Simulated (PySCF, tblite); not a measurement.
# C₆H₉F₂Ga: geometry, infrared bands and NMR shifts

What infrared bands and NMR shifts should C₆H₉F₂Ga (`[F][Ga]([F])[C@H]1[C@@H]2CCC[C@@H]21`) show?

The runs use tblite 0.8.0 and PySCF 2.14.0, with density-fitted response routines of our own; the level of theory stands in each step. All values are computed, except where a source is named. Atoms count from 0, in the outputs and in this text.

**1. The molecule as given**

18 atoms, charge 0, multiplicity 1; geometry from: force field or distance geometry start.

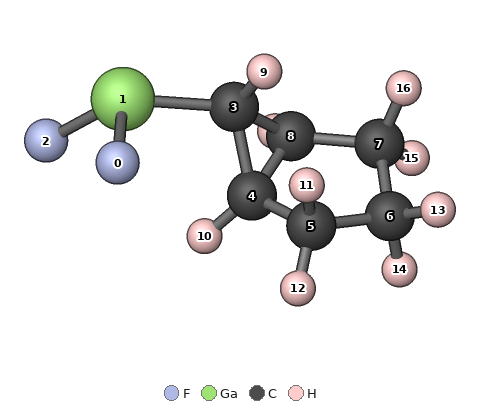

As it starts; fluorine light blue, gallium green, carbon dark grey, hydrogen pink, atoms numbered.

**2. Optimising the geometry with GFN2-xTB**

Job settings and geometry (Å):

```
{"job": {"kind": "relax", "xc": "GFN2-xTB", "basis": "xTB"}, "charge": 0, "multiplicity": 1}
F      3.077800     1.529500     0.222900
Ga     2.660500    -0.039100     1.334600
F      3.803000    -1.190400     0.761600
C      0.789200    -0.102100     1.105100
C      0.550000    -0.279400    -0.378500
C     -0.227500     0.857300    -0.979800
C     -1.638500     0.373200    -0.872900
C     -1.683000    -0.481600     0.371700
C     -0.291900    -1.006800     0.599600
H      0.391000     0.794200     1.628000
H      1.300800    -0.817900    -0.988100
H     -0.044300     1.750000    -0.338500
H      0.092900     1.030000    -2.015900
H     -2.311000     1.235800    -0.845200
H     -1.853100    -0.265700    -1.743400
H     -2.358200    -1.351700     0.137100
H     -2.057700     0.066900     1.249700
H     -0.208800    -2.095900     0.740400
```

On the command line:

```console
$ OMP_NUM_THREADS=1 python probes_run.py task.json out
```

The driver reads the jobs from task.json and runs them one after another.

The program printed:

```text
step      E/eV     max force
  0    -766.46918    2.607
  1    -766.72678    1.244
  2    -766.83881    0.809
  3    -766.92430    0.643
  4    -766.95526    0.548
  5    -766.98950    0.708
  6    -767.02212    0.639
  7    -767.05270    0.721
  8    -767.08121    0.585
  9    -767.10123    0.360
 10    -767.11864    0.373
 11    -767.14278    0.520
 12    -767.17285    0.704
 13    -767.20511    0.628
 14    -767.23736    0.612
 15    -767.27291    0.569
 16    -767.31107    0.486
 17    -767.34861    0.495
 18    -767.38130    0.454
 19    -767.40796    0.525
 20    -767.43296    0.389
 21    -767.45620    0.468
 22    -767.47430    0.368
 23    -767.48959    0.309
 24    -767.50582    0.299
 25    -767.52200    0.432
 26    -767.53620    0.435
 27    -767.55152    0.325
 28    -767.56660    0.293
 29    -767.57983    0.277
 30    -767.58912    0.307
 31    -767.59775    0.241
 32    -767.60641    0.237
 33    -767.61531    0.285
 34    -767.62315    0.217
 35    -767.63125    0.231
 36    -767.64044    0.259
 37    -767.65045    0.280
 38    -767.65736    0.243
 39    -767.66392    0.184
 40    -767.66717    0.160
 41    -767.66990    0.119
 42    -767.67203    0.113
 43    -767.67427    0.115
 44    -767.67630    0.133
 45    -767.67845    0.143
 46    -767.68042    0.145
 47    -767.68191    0.089
 48    -767.68300    0.073
 49    -767.68414    0.085
 50    -767.68555    0.127
 51    -767.68724    0.144
 52    -767.68903    0.117
 53    -767.69062    0.088
 54    -767.69186    0.081
 55    -767.69282    0.059
 56    -767.69362    0.062
 57    -767.69429    0.059
 58    -767.69491    0.065
 59    -767.69555    0.065
 60    -767.69632    0.061
 61    -767.69726    0.063
 62    -767.69829    0.080
 63    -767.69934    0.072
 64    -767.70047    0.081
 65    -767.70185    0.093
 66    -767.70351    0.114
 67    -767.70513    0.101
 68    -767.70651    0.073
 69    -767.70773    0.070
 70    -767.70886    0.129
 71    -767.71022    0.121
 72    -767.71160    0.080
 73    -767.71244    0.060
 74    -767.71278    0.050
 75    -767.71322    0.050
 76    -767.71360    0.046
 77    -767.71400    0.042
 78    -767.71438    0.049
 79    -767.71473    0.050
 80    -767.71522    0.052
 81    -767.71593    0.068
 82    -767.71679    0.087
 83    -767.71761    0.087
 84    -767.71816    0.062
 85    -767.71843    0.032
 86    -767.71859    0.023
 87    -767.71870    0.024
 88    -767.71878    0.026
 89    -767.71885    0.018
 90    -767.71893    0.016
 91    -767.71899    0.016
 92    -767.71904    0.017
 93    -767.71910    0.016
 94    -767.71919    0.022
 95    -767.71935    0.034
 96    -767.71961    0.044
 97    -767.71997    0.049
 98    -767.72036    0.044
 99    -767.72073    0.052
100    -767.72107    0.051
101    -767.72142    0.042
102    -767.72178    0.050
103    -767.72213    0.047
104    -767.72242    0.034
105    -767.72263    0.032
106    -767.72277    0.031
107    -767.72287    0.022
108    -767.72294    0.019
109    -767.72301    0.015
110    -767.72307    0.014
111    -767.72313    0.020
112    -767.72317    0.015
113    -767.72320    0.010
```

The steps of the relaxation: (not every step is listed)

```tsv
step	energy from step 0 (eV)	largest force (eV/Å)
0	0.0000	2.6073
1	-0.2576	1.2439
2	-0.3696	0.8087
3	-0.4551	0.6428
4	-0.4861	0.5484
5	-0.5203	0.7083
6	-0.5529	0.6390
7	-0.5835	0.7208
8	-0.6120	0.5854
18	-0.9121	0.4539
28	-1.0974	0.2929
38	-1.1882	0.2427
48	-1.2138	0.0727
58	-1.2257	0.0653
68	-1.2373	0.0729
78	-1.2452	0.0486
88	-1.2496	0.0265
98	-1.2512	0.0443
108	-1.2538	0.0189
109	-1.2538	0.0148
110	-1.2539	0.0136
111	-1.2539	0.0205
112	-1.2540	0.0145
113	-1.2540	0.0100
```

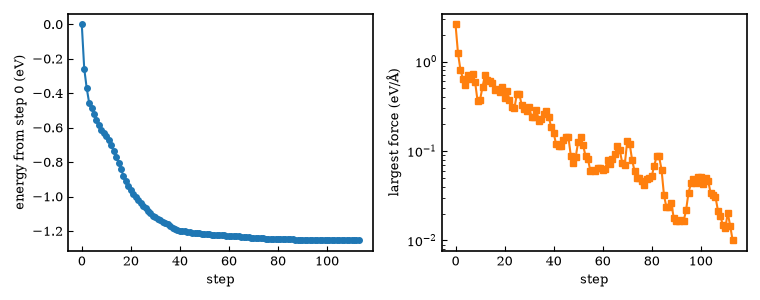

Energy and force, step by step.

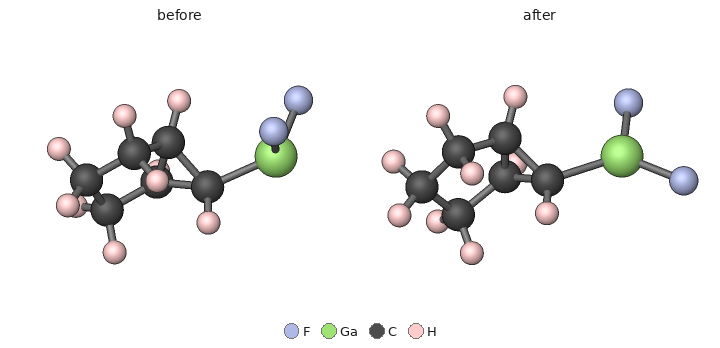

Before and after, at one scale.

Close pairs (by a distance rule), those that changed most:

```tsv
bond	before (Å)	after (Å)	change (Å)
F0–Ga1	1.967	1.763	-0.205
Ga1–C3	1.886	2.026	+0.140
Ga1–F2	1.720	1.765	+0.045
C5–C6	1.496	1.537	+0.041
C7–H15	1.126	1.089	-0.037
C3–H9	1.111	1.084	-0.027
C6–C7	1.511	1.537	+0.026
C4–H10	1.107	1.082	-0.024
```

The final coordinates are the input of the step that follows.

**3. Vibrational analysis with GFN2-xTB**

Job settings and geometry (Å):

```
{"job": {"kind": "ir", "xc": "GFN2-xTB", "basis": "xTB"}, "charge": 0, "multiplicity": 1}
F      3.807703     0.748909     2.451109
Ga     2.766931    -0.142148     1.342085
F      3.506963    -1.620249     0.723000
C      0.902578     0.328249     0.703736
C      0.545237    -0.011490    -0.713524
C     -0.554062     0.837911    -1.331205
C     -1.858931     0.198993    -0.830177
C     -1.521134    -0.459304     0.516804
C     -0.042913    -0.799575     0.412372
H      0.512320     1.241749     1.137603
H      1.295843    -0.438872    -1.365985
H     -0.477097     1.874284    -0.997726
H     -0.495043     0.830933    -2.418260
H     -2.662914     0.927261    -0.739456
H     -2.175655    -0.570363    -1.535005
H     -2.121005    -1.351847     0.685882
H     -1.704094     0.230774     1.342313
H      0.266512    -1.818896     0.604777
```

The program printed:

```text
mode    cm-1     km/mol
  1      29.6      0.01
  2      44.2      4.11
  3      72.6     13.85
  4     103.9      1.84
  5     116.1     21.63
  6     168.6     14.31
  7     193.7      2.43
  8     253.0      0.94
  9     313.0      0.02
 10     432.9     95.44
 11     452.2     94.05
 12     585.6      4.26
 13     615.6      5.51
 14     673.3      1.30
 15     836.1      1.84
 16     837.6      2.62
 17     892.2      2.40
 18     906.9     13.76
 19     955.5      0.65
 20     975.0      6.19
 21     978.2      2.15
 22    1009.9      1.11
 23    1032.6      1.50
 24    1057.8      0.70
 25    1078.2     11.37
 26    1110.2      0.25
 27    1138.1     25.04
 28    1163.8      0.00
 29    1176.6      1.78
 30    1184.0      0.16
 31    1213.2      0.59
 32    1249.7      0.02
 33    1294.6      0.51
 34    1296.3      0.42
 35    1320.3      0.04
 36    1395.1      2.29
 37    1477.8      0.81
 38    1485.0      1.90
 39    1497.4      1.49
 40    2975.5     17.62
 41    2977.1      7.13
 42    2994.9      2.03
 43    2998.7     52.21
 44    3016.3     22.94
 45    3018.0     31.93
 46    3021.2     42.39
 47    3035.5     14.67
 48    3042.7     20.97
```

Which atoms move in the most intense modes:

```tsv
cm⁻¹	km/mol	atoms
116	21.6	F0 45 %, F2 32 %
433	95.4	F2 50 %, F0 28 %, Ga1 17 %
452	94.0	F0 46 %, Ga1 28 %, F2 26 %
1138	25.0	H9 26 %
2999	52.2	H14 69 %
3016	22.9	H13 60 %, H12 19 %, H15 13 %
3018	31.9	H12 42 %, H15 41 %
3021	42.4	H15 30 %, H13 28 %, H12 23 %
```

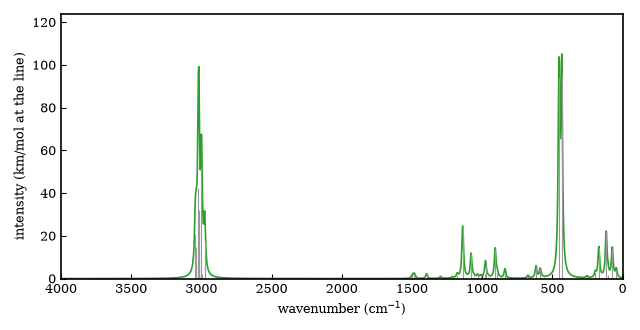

The infrared spectrum from these modes, unscaled. Lines are broadened to a width of 14 cm⁻¹ (Lorentzian).

**4. Shielding tensors: PBE0/pcSseg-1**

Settings changed since step 3:

```diff
@@ -1,2 +1,2 @@
-{"job": {"kind": "ir", "xc": "GFN2-xTB", "basis": "xTB"}, "charge": 0, "multiplicity": 1}
+{"job": {"kind": "nmr", "xc": "PBE0", "basis": "pcSseg-1"}, "charge": 0, "multiplicity": 1}
 F      3.807703     0.748909     2.451109
```

Method: GIAO PBE0/pcSseg-1 NMR shielding, non-relativistic, gas phase.

The program printed:

```text
coarse grid: 71344 points
cycle   1  E = -2357.4722410977  dE =  5.497e-01  |g| = 1.326e+00  |ddm| = 4.038e+00
cycle   2  E = -2357.0346540351  dE =  4.376e-01  |g| = 2.170e+00  |ddm| = 1.999e+00
cycle   3  E = -2357.6830574235  dE = -6.484e-01  |g| = 2.432e-01  |ddm| = 1.375e+00
cycle   4  E = -2357.6911048926  dE = -8.047e-03  |g| = 9.812e-02  |ddm| = 2.067e-01
cycle   5  E = -2357.6925723809  dE = -1.467e-03  |g| = 1.803e-02  |ddm| = 8.425e-02
cycle   6  E = -2357.6926438860  dE = -7.151e-05  |g| = 5.365e-03  |ddm| = 2.276e-02
cycle   7  E = -2357.6926504749  dE = -6.589e-06  |g| = 8.732e-04  |ddm| = 5.273e-03
final grid: 152096 points
cycle   8  E = -2357.6926294424  dE = -9.955e-08  |g| = 1.046e-03  |ddm| = 2.677e-03
cycle   9  E = -2357.6926292649  dE =  1.775e-07  |g| = 1.488e-03  |ddm| = 1.893e-03
cycle  10  E = -2357.6926296367  dE = -3.718e-07  |g| = 1.659e-04  |ddm| = 9.612e-04
cycle  11  E = -2357.6926296409  dE = -4.161e-09  |g| = 3.039e-05  |ddm| = 1.478e-04
cycle  12  E = -2357.6926296411  dE = -1.828e-10  |g| = 6.108e-06  |ddm| = 2.900e-05
converged SCF energy = -2357.6926296411

GIAO shielding tensors (ppm)
atom      isotropic    diamagn.    paramagn.     s11        s22        s33       span
  0 F      318.443     476.332    -157.889    178.103    346.929    430.297    252.195
  1 Ga    1581.261    2639.227   -1057.966   1352.752   1556.188   1834.845    482.093
  2 F      328.927     477.262    -148.335    193.065    370.488    423.228    230.163
  3 C      154.924     256.710    -101.786    119.424    144.812    200.534     81.110
  4 C      160.609     250.164     -89.555    113.123    154.883    213.820    100.697
  5 C      151.576     245.942     -94.367    129.197    148.064    177.466     48.269
  6 C      150.494     246.144     -95.651    105.912    166.141    179.428     73.517
  7 C      151.692     245.932     -94.240    129.281    148.333    177.461     48.180
  8 C      160.603     250.160     -89.557    113.172    154.793    213.843    100.670
  9 H       31.651      32.764      -1.113     24.125     31.923     38.906     14.781
 10 H       29.817      32.746      -2.929     22.013     28.740     38.699     16.686
 11 H       30.346      29.929       0.416     24.740     29.110     37.186     12.446
 12 H       29.491      29.816      -0.325     24.453     27.153     36.867     12.413
 13 H       29.907      28.729       1.177     24.408     26.976     38.337     13.929
 14 H       29.499      29.711      -0.213     23.912     28.026     36.558     12.646
 15 H       29.492      29.814      -0.322     24.449     27.158     36.870     12.422
 16 H       30.340      29.908       0.432     24.743     29.085     37.192     12.448
 17 H       29.808      32.735      -2.927     21.985     28.730     38.710     16.725
```

Wall time 3.3 min (1 thread of Intel Xeon at 2.50GHz, shared host); peak memory 0.99 GiB.

The references, computed at this level on geometries of the same kind, shield at (ppm): 1H TMS 31.72, 13C TMS 186.9, 19F CFCl3 170.9. Their shielding less the atom's gives the shift. The references are single molecules in the gas phase, so shifts against H2O, NH3, PH3, H3PO4 or CFCl3 are not on the usual liquid scales and can be off by tens of ppm. Atoms listed in one row are averaged.

```tsv
atoms	environment	σ (ppm)	δ (ppm)
C6	sp3 CH2 in a ring	150.5	36.4
C5, C7	sp3 CH2 in a ring	151.6	35.3
C3	three-membered-ring carbon	154.9	32.0
C4, C8	three-membered-ring carbon	160.6	26.3
H12, H15	hydrogen on an sp3 CH2 in a ring	29.49	2.23
H14	hydrogen on an sp3 CH2 in a ring	29.50	2.22
H10, H17	hydrogen on a three-membered-ring carbon	29.81	1.90
H13	hydrogen on an sp3 CH2 in a ring	29.91	1.81
H11, H16	hydrogen on an sp3 CH2 in a ring	30.34	1.37
H9	hydrogen on a three-membered-ring carbon	31.65	0.07
F0, F2	fluorine bonded to Ga	323.7	-152.7
Ga1	Ga bonded to C, 2 F	1581	–
```

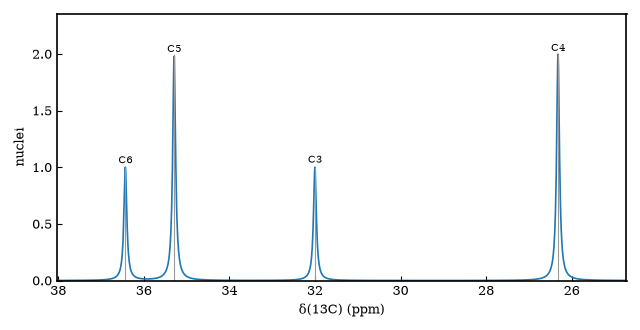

13C lines at the computed shifts, without couplings. Lines are broadened to a width of 0.08 ppm (Lorentzian).

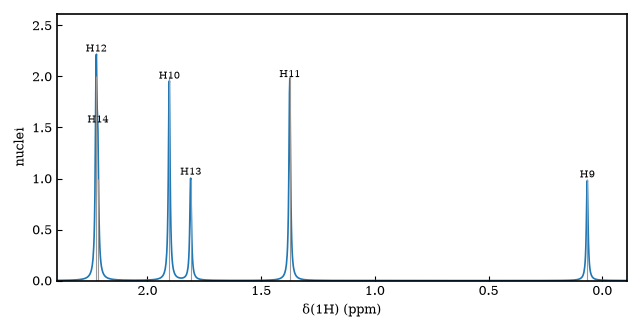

1H lines at the computed shifts, without couplings. Lines are broadened to a width of 0.01 ppm (Lorentzian).

Charges from the same density, by scheme (e):

```tsv
atoms	Mulliken	IAO	Hirshfeld	ESP fit
F0, F2	-0.50	-0.53	-0.31	-0.48
Ga1	1.27	1.22	0.66	1.20
C3	-0.50	-0.41	-0.14	-0.81
C4, C8	-0.21	-0.12	-0.04	0.06
C5, C7	-0.14	-0.26	-0.06	-0.14
C6	-0.20	-0.26	-0.07	-0.04
```

ESP fit charges:

F0 -0.48; Ga1 1.20; F2 -0.47; C3 -0.81; C4 0.05; C5 -0.15; C6 -0.04; C7 -0.14; C8 0.07; H9 0.26; H10 0.08; H11 0.09; H12 0.06; H13 0.03; H14 0.04; H15 0.06; H16 0.09; H17 0.07

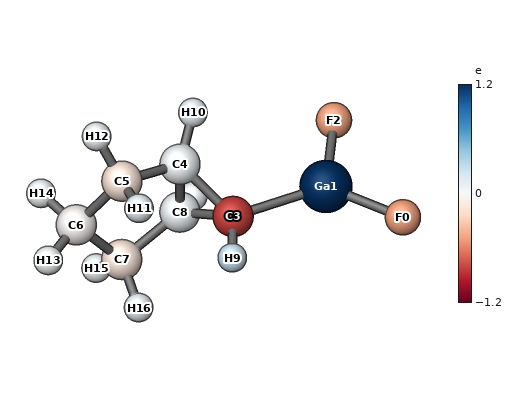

ESP fit charges, as colours on the atoms.

Mayer bond orders: F0–Ga1 0.85, Ga1–F2 0.83, Ga1–C3 0.85, C3–C4 0.88, C4–C5 1.01, C5–C6 1.03, C6–C7 1.03, C7–C8 1.01, C8–C3 0.88, C8–C4 0.94.

Ring of atoms C3, C4, C8: NICS(0) -44.7, NICS(1) -8.9, NICS(1)zz -22.4 ppm (means of both faces).

The two faces differ (NICS(1)zz -25.5 and -19.3 ppm).

In rings of three or four atoms NICS is ruled by the nearby σ bonds, so it says little on aromaticity.

Ring of atoms C4, C5, C6, C7, C8: NICS(0) -7.3, NICS(1) -4.1, NICS(1)zz -2.6 ppm (means of both faces; NICS(1) differs between them: -5.7 and -2.5).

Orbitals, density, ELF and potential are computed afterwards from the orbital file.

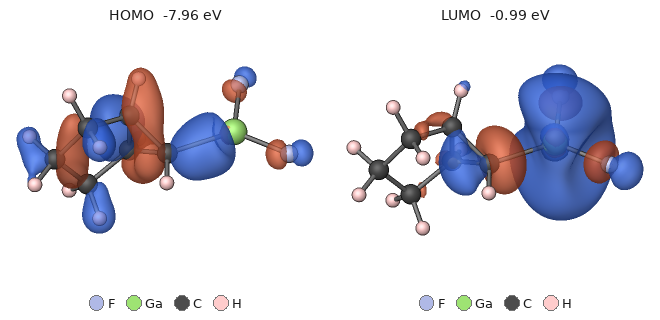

Frontier orbitals at PBE0/pcSseg-1; each surface holds 70 % of the orbital's density, blue and red mark the sign.

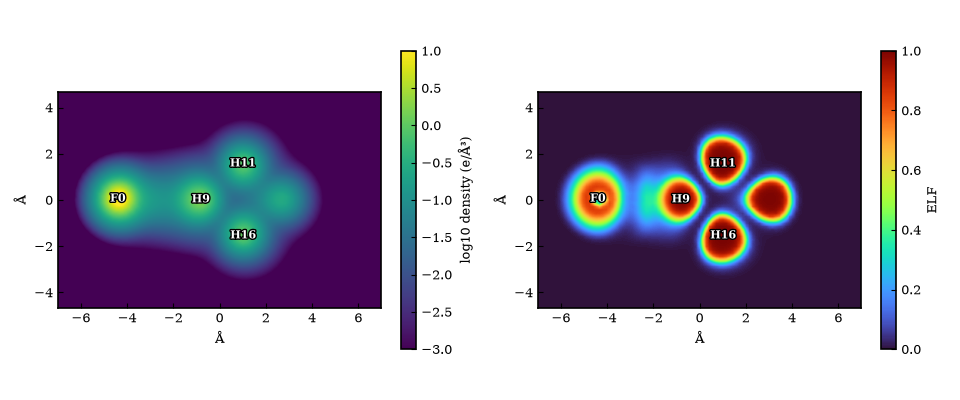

Density (left) and ELF (right) in a plane through or near 4 of the atoms.

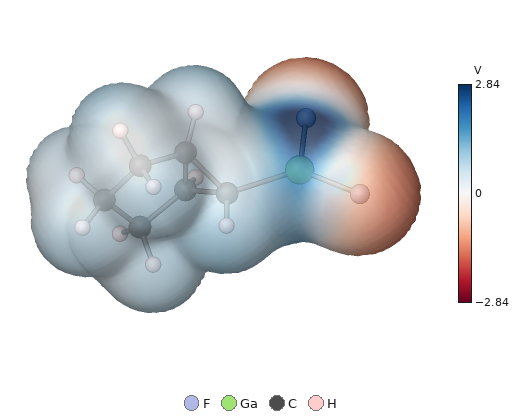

The potential that a unit positive charge feels on the 0.002 e/bohr³ surface, from -1.50 V near F2 to 2.84 V near Ga1.

**5. What came out**

```
                                                                 quantity                                   value
                                strongest single infrared mode (GFN2-xTB)                     433 cm⁻¹, 95 km/mol
                                             zero-point energy (GFN2-xTB)                           85.3 kcal/mol
  13C shifts against TMS (PBE0/pcSseg-1, means over atoms taken as alike)              36.4, 35.3, 32.0, 26.3 ppm
   1H shifts against TMS (PBE0/pcSseg-1, means over atoms taken as alike)  2.23, 2.22, 1.90, 1.81, 1.37, 0.07 ppm
19F shifts against CFCl3 (PBE0/pcSseg-1, means over atoms taken as alike)                              -152.7 ppm
                                         shieldings of Ga (PBE0/pcSseg-1)                          Ga1 1581.3 ppm
                                    surface potential, least and greatest                      -1.50 V and 2.84 V
```

What this shows: Relaxing lowered the energy by 1.254 eV in 113 steps; the close pair that moved most is F0–Ga1, from 1.967 to 1.763 Å. No mode is imaginary among the 48: a minimum at this level. The strongest single mode, at 433 cm⁻¹, moves mainly F2 and F0. GFN2-xTB is a fitted tight-binding method: band positions and strengths are rough. Its intensities can rank the bands wrongly. At PBE0/pcSseg-1: Shielding is most anisotropic at Ga1 (span 482 ppm, paramagnetic term -1058 ppm). By nearest atom (PBE0/pcSseg-1), the HOMO sits on C3, C4, C8 about 17 % each; Ga1 9 % and the LUMO on Ga1 39 %; F0, F2 about 16 % each. Spin-orbit coupling is left out, which matters for shieldings and couplings at and beside the heavy atoms.
